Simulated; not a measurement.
## BiP (model cell, started as zinc blende), mode at q = (0, -0.5, -0.5) of 56.7i cm⁻¹, pattern of space group no. 31: energy from the parent against largest atomic shift, fitted and tested on a withheld row

System: BiP (model cell, started as zinc blende), mode at q = (0, -0.5, -0.5) of 56.7i cm⁻¹, pattern of space group no. 31, 2 Bi and 2 P in the cell. Cell as run: a = 4.572, b = 4.572, c = 6.465 Å, angles 90.0, 90.0, 90.0°, 4 atoms. From the study “BiP (model cell, started as zinc blende): following an unstable mode”.

Method: DFT r2SCAN, scalar-relativistic, plane waves, PAW. Settings shared by all rows: cutoff 500 eV, Methfessel-Paxton occupations, smearing width 0.2 eV. Each path keeps the symmetry of its pattern, so a lower phase may lie along a pattern not tried. Spin-orbit coupling is left out, which can matter for the heavy elements here. A phonon run warned that its eigensolver left some bands unconverged in a pass. The starting cell was built on a prototype and not taken from a measurement, so the phase need not exist.

The table, with one value held back:

```
largest atomic shift (Å)  energy from the parent (meV/atom)
                       0                              0.000
                    0.04                             -0.219
                    0.08                                  ?
                    0.14                             -1.936
                    0.22                             -1.690
                    0.32                              5.955
```

Q: Choose a law, fit it, and give the withheld energy from the parent (largest atomic shift = 0.08 Å).

**Law.** Measured from the parent, where it is zero, the energy is expanded in even powers of the amplitude, as for a mode whose two signs are alike. In symbols, E = c2 u² + c4 u⁴ + c6 u⁶, with energy from the parent in meV/atom.

**Fit.** Least squares on 4 rows gives c2 = -147.698, c4 = 2616.58 and c6 = -5920.84.

```
largest atomic shift (Å)  computed      fit  computed − fit
                    0.04    -0.219  -0.2296          0.0106
                    0.14    -1.936  -1.9343         -0.0017
                    0.22    -1.690  -1.6904          0.0004
                    0.32     5.955   5.9551         -0.0001
```

The quadratic term is negative, so the parent is unstable along this mode; the fit's minimum lies at u = 0.178 Å, 2.24 meV/atom down.

**Prediction.** At largest atomic shift = 0.08 Å the law predicts -0.8396 meV/atom. The computed value is -0.825 meV/atom, 0.0146 above the prediction. The row lies between fitted rows, so this is an interpolation.

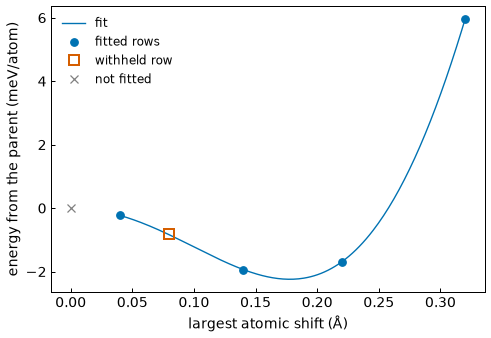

The rows, the fitted law and the withheld row.

Wall times in the study that this comes from, which may hold more runs than are used here (BiP, cutoff 500 eV), all on 4 threads of Arm Neoverse V2, shared host:

| run | level | atoms | k-mesh | q-mesh | runs | wall time |
| --- | --- | --- | --- | --- | --- | --- |
| SCF | r2SCAN | 2 | 6×6×6 | – | 1 | 1.2 s |
| cell relaxation | r2SCAN | 2 | 12×12×12 | – | 2 | 17 to 18 s each |
| cell relaxation | r2SCAN, spin-orbit | 2 | 12×12×12 | – | 1 | 71 s |
| DFPT phonons | r2SCAN | 2 | 12×12×12 | – | 1 | 77 s |
| DFPT phonons | r2SCAN | 2 | 12×12×12 | 2×2×2 | 1 | 5.3 min |
| SCF | r2SCAN | 4 | 10×10×8 | – | 6 | 15 to 25 s each |

[Logs are printed without paths, hosts, clocks, repeated set-up lines and the standing remarks that a program may print on its own settings, such as how far it seeks lower states.]

[Hosts, paths, dates, database ids (printed as entryN), source tags and the programs' standing remarks are cut or masked in the printed files.]
